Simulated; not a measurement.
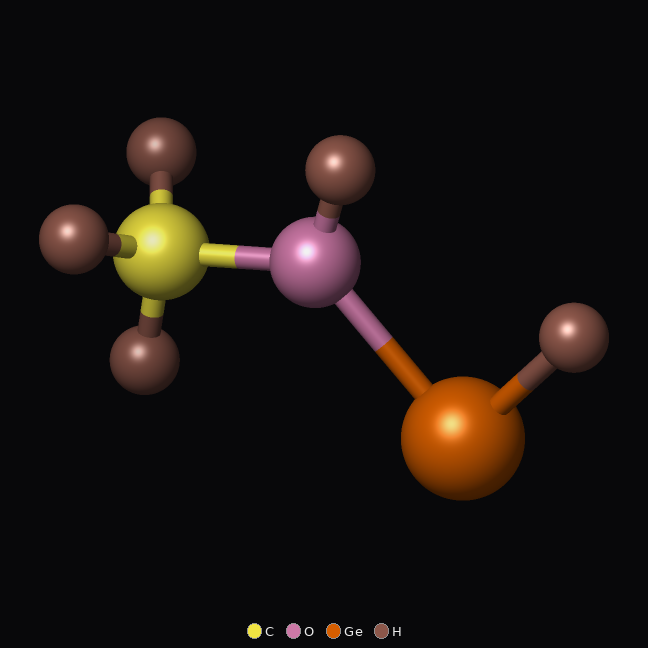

The picture shows a molecular structure as a ball-and-stick model. Every bond is drawn as one stick, whatever its order.

The species has charge +1 and is a spin singlet. Computed geometry: PBE0-D4/def2-TZVP optimisation. No frequency run is at hand to confirm it as a minimum.

Question: Give the formula.

Answer: CH₅GeO⁺, 8 atoms: 1 carbon, 5 hydrogen, 1 germanium and 1 oxygen.

Question: Count the bonded pairs by element.

Answer: 3 C–H, 1 C–O, 1 Ge–O, 1 Ge–H, 1 O–H. Sticks follow a distance rule.

Question: How many atoms are distinct by symmetry?

Answer: 7: 1 C, 1 O, 1 Ge, 1 H, 2 H, 1 H, 1 H.

Cost: a run of the PBE0-D4/def2-TZVP calculation behind this (8 atoms in its input) took 19 s (wall time) on 2 threads of Arm Neoverse V2. The host was shared with other jobs. The program was a development build.
